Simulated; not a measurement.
## BSiNH7F: geometry relaxation (part 2 of 2)

Continued. System: BSiNH7F. Method: RKS PBE-D4/cc-pVDZ. The input holds or restrains some coordinates. It belongs to a series of runs on one base structure; here: pulled along the bonds that form and break, towards end A.

Geometry of the input (Å):
```
B  0.0000  0.0000  0.0000
F  0.0000  0.0000  1.6700
H  1.0305  0.0000  -0.5950
H  -1.0305  0.0000  -0.5950
N  0.0773  -1.7539  0.5833
H  -0.4410  -2.5119  0.0539
Si 1.0434  -2.1779  2.0663
H  1.2276  -3.6248  2.1308
H  2.3474  -1.5244  2.0018
H  0.3313  -1.7252  3.2578
H  0.0473  -1.0728  1.5337
```

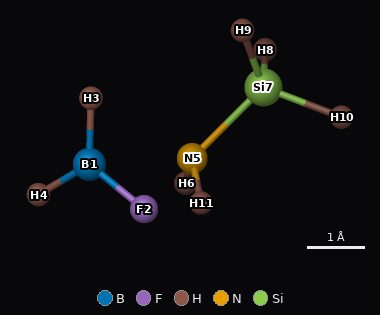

**Figure 1.** The geometry at step 12 of the log (ball-and-stick view, seen at a tilt; atoms are numbered from 1 in the order of the input).

Trajectory as extended XYZ, continued
```
11
Properties=species:S:1:pos:R:3:forces:R:3 step=5 energy=-12864.89583
B     0.0097    0.3691    0.0150    0.2411  -1.3285  -1.1677
F     0.0431    0.6209    1.3268   -0.1109   0.5809   0.7493
H     1.0689    0.2301   -0.5840   -0.0971   0.4201   0.1122
H    -1.0710    0.1905   -0.5502    0.1156   0.3336   0.2827
N     0.1418   -2.2182    0.7426   -0.7794   2.9150   0.8381
H    -0.4987   -2.6457    0.0925   -0.1500  -0.6119   0.0437
Si    1.1531   -2.3538    2.1248    0.8822  -0.9782   0.6870
H     1.3756   -3.8071    2.2920    0.5029  -0.4707   0.4743
H     2.3994   -1.5247    2.0099    0.2031  -0.0803  -0.0708
H     0.3621   -1.7574    3.2794    0.1590  -0.1649   0.0099
H    -0.3507   -1.4946    1.3589   -0.9665  -0.6151  -1.9587
11
Properties=species:S:1:pos:R:3:forces:R:3 step=6 energy=-12865.44038
B     0.0220    0.3962   -0.0244    0.0816  -0.7804  -0.5585
F     0.0150    0.6415    1.2934    0.0350   0.4521   0.6534
H     1.0883    0.3243   -0.5962    0.0598   0.2212  -0.0367
H    -1.0659    0.2573   -0.5546   -0.0228   0.1115  -0.0619
N     0.0916   -2.2097    0.7903   -1.2695   2.1342   0.1776
H    -0.4959   -2.7118    0.1163    0.4457  -0.3542   0.4166
Si    1.1612   -2.4055    2.1532    0.4430  -0.5148   0.3142
H     1.4827   -3.8615    2.3874    0.1164   0.0327   0.0740
H     2.4194   -1.5773    1.9923    0.0103  -0.1722  -0.0507
H     0.4044   -1.8050    3.3184    0.1365  -0.1463   0.1013
H    -0.4893   -1.4395    1.2316   -0.0360  -0.9837  -1.0292
11
Properties=species:S:1:pos:R:3:forces:R:3 step=7 energy=-12865.69291
B     0.0299    0.4223   -0.0934    0.0002  -0.3169  -0.1781
F    -0.0528    0.6396    1.2344    0.1493   0.3670   0.4454
H     1.1190    0.4545   -0.6303   -0.0033   0.0286   0.0343
H    -1.0461    0.3208   -0.6488   -0.0077  -0.0785  -0.2043
N     0.0351   -2.1572    0.8657   -1.3137   1.2841  -0.2539
H    -0.4469   -2.7764    0.1831    0.5941   0.1202   0.7434
Si    1.1659   -2.4248    2.2001    0.1066  -0.2341  -0.0172
H     1.5274   -3.8834    2.3750   -0.0822   0.0226  -0.0722
H     2.4571   -1.6624    1.9807   -0.0928  -0.0199   0.0280
H     0.4871   -1.9155    3.4556    0.1419  -0.0341  -0.0423
H    -0.6423   -1.4085    1.1854    0.5077  -1.1390  -0.4832
11
Properties=species:S:1:pos:R:3:forces:R:3 step=8 energy=-12865.83338
B     0.0386    0.4440   -0.1089    0.1335  -0.3444  -0.4440
F    -0.1514    0.6590    1.2049   -0.0178   0.3560   0.5107
H     1.1664    0.5480   -0.5561   -0.0392  -0.0017   0.0564
H    -0.9658    0.2699   -0.7764    0.0205  -0.0257  -0.0392
N     0.0106   -2.1055    0.8942   -0.9209   0.7571  -0.3793
H    -0.4427   -2.8668    0.3615    0.2554   0.2124   0.3594
Si    1.1598   -2.4150    2.1988    0.3141  -0.2188   0.0458
H     1.4739   -3.8970    2.2480   -0.0494   0.0915  -0.0087
H     2.4547   -1.6715    1.9553   -0.0569  -0.0141   0.0220
H     0.5967   -1.9604    3.5205   -0.0086  -0.0168   0.0611
H    -0.7075   -1.3956    1.1658    0.3693  -0.7955  -0.1842
11
Properties=species:S:1:pos:R:3:forces:R:3 step=9 energy=-12865.88156
B     0.0587    0.4513   -0.1518    0.1013  -0.4332  -0.5160
F    -0.2833    0.6681    1.1284   -0.1363   0.4109   0.5755
H     1.2321    0.5627   -0.4550   -0.0132  -0.0124   0.0289
H    -0.8551    0.2709   -0.9426    0.0781   0.0012   0.0341
N    -0.0497   -2.0620    0.9331   -0.1242   0.6378   0.1466
H    -0.4993   -2.8800    0.5111   -0.0682  -0.0292   0.0286
Si    1.1807   -2.4146    2.1853   -0.0792   0.0028  -0.0676
H     1.5030   -3.8865    2.1189    0.0055  -0.0143  -0.0118
H     2.4483   -1.6329    1.9388   -0.0504   0.0153  -0.0201
H     0.6732   -2.0687    3.5678    0.0242  -0.0258  -0.0170
H    -0.7755   -1.3993    1.2736    0.2624  -0.5532  -0.1812
11
Properties=species:S:1:pos:R:3:forces:R:3 step=10 energy=-12865.90337
B     0.0570    0.4479   -0.1676   -0.0071  -0.2672  -0.2835
F    -0.4461    0.7533    1.0580    0.0355   0.1323  -0.0536
H     1.2693    0.5431   -0.3318   -0.2420  -0.0481   0.1076
H    -0.7574    0.2393   -1.0720    0.2376   0.0255   0.3026
N    -0.0665   -2.0402    0.9617   -0.0660   0.2488   0.1415
H    -0.5672   -2.8825    0.6354   -0.0040   0.2882   0.0338
Si    1.1983   -2.4349    2.1796   -0.1587   0.1376  -0.1055
H     1.5288   -3.8995    2.0274   -0.0030   0.0195  -0.0081
H     2.4315   -1.6125    1.9047   -0.0050  -0.0025   0.0310
H     0.7407   -2.1586    3.6007    0.0457  -0.0530  -0.0856
H    -0.7552   -1.3462    1.3115    0.1671  -0.4811  -0.0802
11
Properties=species:S:1:pos:R:3:forces:R:3 step=11 energy=-12865.88496
B     0.0618    0.4695   -0.1856    0.2314  -1.0351  -0.2087
F    -0.4914    0.7519    1.0104   -0.1459   0.5205   0.3068
H     1.2831    0.4957   -0.2719   -0.2064   0.2156  -0.0221
H    -0.7098    0.1670   -1.0859    0.1148   0.2459   0.0085
N    -0.0897   -2.0038    0.9964   -0.3055   0.2435   0.1185
H    -0.5922   -2.8249    0.6170    0.0908   0.3017   0.1264
Si    1.2056   -2.4342    2.1670   -0.1953   0.1449  -0.0857
H     1.5551   -3.8938    1.9900   -0.0319   0.0585  -0.0691
H     2.4302   -1.5894    1.9058   -0.0412  -0.0319   0.0094
H     0.7714   -2.2086    3.5996    0.0296  -0.0195  -0.0081
H    -0.7906   -1.3203    1.3647    0.4596  -0.6442  -0.1760
11
Properties=species:S:1:pos:R:3:forces:R:3 step=12 energy=-12865.93071
B     0.0774    0.4167   -0.2231    0.2831  -0.4467  -0.4240
F    -0.5586    0.7774    0.9020   -0.3408   0.3749   0.5178
H     1.2876    0.5142   -0.2325    0.0578  -0.0206   0.0078
H    -0.6087    0.1428   -1.1886   -0.0202  -0.0221  -0.0211
N    -0.1069   -2.0005    1.0513   -0.5467   0.6591   0.0654
H    -0.7153   -2.7798    0.7680    0.1412  -0.0761  -0.0325
Si    1.2065   -2.4411    2.1721    0.0605  -0.1083   0.0250
H     1.6080   -3.8537    1.8240    0.0254   0.0349   0.0023
H     2.3735   -1.5086    1.9666   -0.0349   0.0028  -0.0094
H     0.8190   -2.3857    3.6361   -0.0116  -0.0210  -0.0209
H    -0.7490   -1.2727    1.4319    0.3863  -0.3769  -0.1104
11
Properties=species:S:1:pos:R:3:forces:R:3 step=13 energy=-12865.94942
B     0.0859    0.3849   -0.2688    0.3505  -0.5243  -0.3656
F    -0.5891    0.8255    0.8048   -0.3574   0.3999   0.4683
H     1.3018    0.4444   -0.2217   -0.0344  -0.0087  -0.0169
H    -0.5670    0.0782   -1.2503    0.0175  -0.0067   0.0176
N    -0.1538   -1.9517    1.1400   -0.0049   0.5719  -0.0344
H    -0.7673   -2.7190    0.8477   -0.1502   0.0410  -0.0234
Si    1.2090   -2.4681    2.1688   -0.0378   0.2056   0.1200
H     1.7193   -3.7985    1.6674   -0.0996   0.0584  -0.0216
H     2.3008   -1.4320    2.0616   -0.0193  -0.0320   0.0043
H     0.8210   -2.5831    3.6321    0.0793  -0.0921  -0.0307
H    -0.7274   -1.1715    1.5260    0.2563  -0.6129  -0.1175
11
Properties=species:S:1:pos:R:3:forces:R:3 step=14 energy=-12865.96259 accepted=F
B     0.0885    0.3610   -0.3155    0.1646  -0.3290  -0.0070
F    -0.6352    0.8480    0.7223   -0.1199   0.2028   0.0425
H     1.3033    0.4194   -0.2172   -0.0898  -0.0194  -0.0073
H    -0.5202    0.0356   -1.3224    0.0194  -0.0126   0.1087
N    -0.1630   -1.9171    1.1948   -0.1549   0.6896   0.0594
H    -0.8151   -2.6622    0.9199   -0.0617   0.0900   0.0262
Si    1.2108   -2.4663    2.1892    0.0893  -0.1813   0.1257
H     1.7418   -3.7443    1.5412   -0.1250   0.2879   0.1364
H     2.2648   -1.3773    2.1437   -0.1157  -0.1314   0.0634
H     0.8603   -2.7725    3.6577    0.1183   0.0722  -0.3543
H    -0.7026   -1.1152    1.5940    0.2753  -0.6688  -0.1937
11
Properties=species:S:1:pos:R:3:forces:R:3 step=15 energy=-12865.96319
B     0.0927    0.3717   -0.2855    0.3275  -0.5312  -0.3520
F    -0.6027    0.8308    0.7675   -0.3507   0.4057   0.4468
H     1.3067    0.4347   -0.2207   -0.0165  -0.0041  -0.0059
H    -0.5420    0.0439   -1.2717    0.0112  -0.0059   0.0125
N    -0.1582   -1.9398    1.1606   -0.1634   0.6606  -0.0010
H    -0.8028   -2.6917    0.8906   -0.0553   0.0267  -0.0096
Si    1.2079   -2.4619    2.1770   -0.0128   0.0364   0.0602
H     1.7244   -3.7581    1.6006   -0.0358   0.0465   0.0021
H     2.2736   -1.3982    2.1074   -0.0134  -0.0130   0.0092
H     0.8477   -2.6768    3.6366    0.0415  -0.0384  -0.0420
H    -0.7142   -1.1456    1.5452    0.2677  -0.5831  -0.1204
11
Properties=species:S:1:pos:R:3:forces:R:3 step=16 energy=-12865.96947
B     0.0914    0.3604   -0.3067    0.3248  -0.5184  -0.3502
F    -0.6191    0.8413    0.7263   -0.3515   0.4044   0.4392
H     1.3041    0.4261   -0.2288   -0.0079  -0.0056   0.0023
H    -0.5298    0.0157   -1.2956    0.0092  -0.0179   0.0147
N    -0.1575   -1.9225    1.1847   -0.2583   0.6895   0.0149
H    -0.8284   -2.6561    0.9227    0.0092   0.0481   0.0104
Si    1.2077   -2.4671    2.1881    0.0259  -0.0389   0.0290
H     1.7391   -3.7260    1.5448   -0.0147   0.0529   0.0225
H     2.2512   -1.3795    2.1652   -0.0179  -0.0176   0.0130
H     0.8664   -2.7710    3.6385    0.0138  -0.0023  -0.0748
H    -0.6916   -1.1120    1.5683    0.2676  -0.5941  -0.1210
11
Properties=species:S:1:pos:R:3:forces:R:3 step=17 energy=-12865.97286
B     0.0950    0.3432   -0.3454    0.2691  -0.6171  -0.2400
F    -0.6420    0.8392    0.6631   -0.3377   0.4587   0.3629
H     1.3047    0.4209   -0.2453    0.0040   0.0287  -0.0106
H    -0.5046   -0.0508   -1.3303    0.0204   0.0216   0.0158
N    -0.1642   -1.8823    1.2328   -0.3436   0.6612   0.0269
H    -0.8672   -2.5883    0.9694    0.1032   0.0866   0.0444
Si    1.2095   -2.4742    2.1957    0.0559  -0.1414   0.0520
H     1.7688   -3.6700    1.4484   -0.0338   0.1399   0.0891
H     2.2202   -1.3523    2.2608   -0.0587  -0.0808   0.0076
H     0.8817   -2.9157    3.6226    0.0327   0.0602  -0.1850
H    -0.6686   -1.0607    1.6358    0.2885  -0.6177  -0.1630
11
Properties=species:S:1:pos:R:3:forces:R:3 step=18 energy=-12865.97100 accepted=F
B     0.0877    0.3296   -0.3478    0.3297  -0.2908  -0.4284
F    -0.6544    0.8505    0.6440   -0.3605   0.3437   0.4402
H     1.2958    0.4635   -0.2675   -0.0184  -0.1092   0.0507
H    -0.5053   -0.0529   -1.3412    0.0119  -0.1035   0.0669
N    -0.1599   -1.8855    1.2416   -0.2608   0.7502  -0.0001
H    -0.8786   -2.5806    0.9965    0.0639   0.0777   0.0189
Si    1.2102   -2.4888    2.2035    0.0583  -0.0894   0.0254
H     1.7822   -3.6697    1.4479   -0.0378   0.0934   0.0655
H     2.2215   -1.3703    2.2875   -0.0607  -0.0546   0.0046
H     0.8738   -2.9469    3.6188    0.0206   0.0449  -0.1318
H    -0.6397   -1.0396    1.6242    0.2539  -0.6623  -0.1118
11
Properties=species:S:1:pos:R:3:forces:R:3 step=19 energy=-12865.97609
B     0.0888    0.3392   -0.3474    0.3330  -0.5425  -0.2994
F    -0.6443    0.8369    0.6617   -0.3717   0.4549   0.4098
H     1.2990    0.4372   -0.2596   -0.0114  -0.0087   0.0023
H    -0.5121   -0.0532   -1.3311    0.0066  -0.0153   0.0164
N    -0.1594   -1.8791    1.2354   -0.2163   0.6767  -0.0015
H    -0.8638   -2.5804    0.9731    0.0202   0.0322   0.0137
Si    1.2096   -2.4815    2.1985    0.0108  -0.0236   0.0035
H     1.7758   -3.6670    1.4570   -0.0083   0.0246   0.0101
H     2.2241   -1.3701    2.2759   -0.0167  -0.0104   0.0058
H     0.8710   -2.9215    3.6120    0.0028   0.0054  -0.0356
H    -0.6554   -1.0514    1.6321    0.2509  -0.5932  -0.1250
```

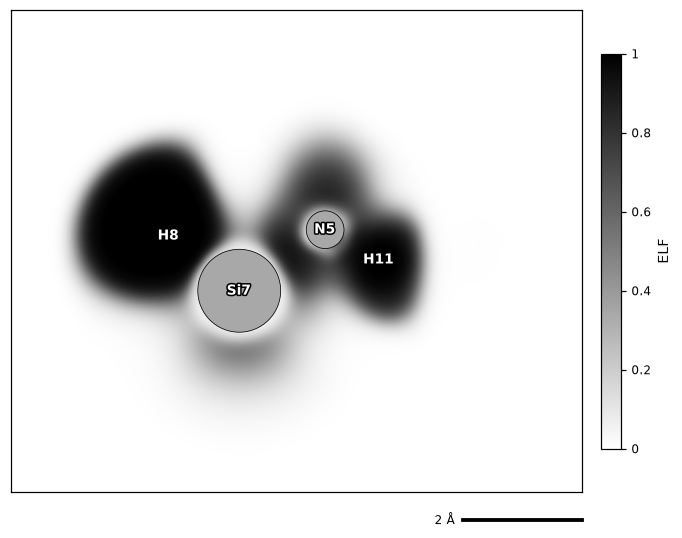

**Figure 2.** Electron localisation function on the plane of atoms Si7, N5 and H11. Grey discs, where drawn, cover atomic cores. Si–N (1.78 Å): the ELF peaks at about 0.90 between the atoms, which marks a polar covalent bond. N–H (1.04 Å): the ELF climbs to about 1 towards the hydrogen, as it does in any bond to H (a covalent bond by its length). Si–H (1.51 Å): the ELF climbs to about 1 towards the hydrogen.

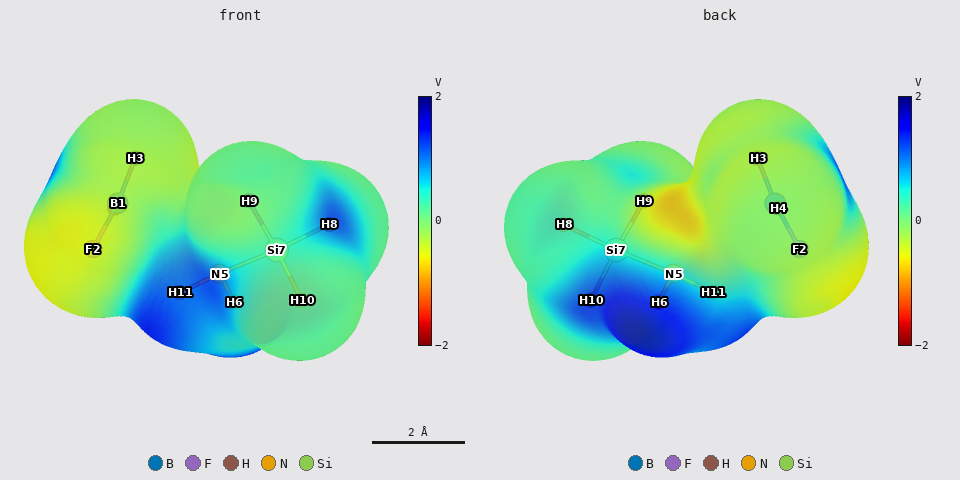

**Figure 3.** The electrostatic potential painted on the density surface at 0.002 e/bohr³, seen at a tilt and from behind; red is negative and blue positive.

Results in brief

| quantity | value |
| --- | --- |
| outcome | converged under the restraints of the input |
| total energy | −12865.9761 eV |
| mean-field energy | −12865.8145 eV |
| largest force (length of the vector) at the end, held atoms and coordinates included | 0.716 eV/Å |
| wall time | 31 s (CPU time 59 s) |
| peak memory | 0.15 GiB |

Hardware used: 2 threads of Arm Neoverse V2. The host was shared, and the program was a development build.
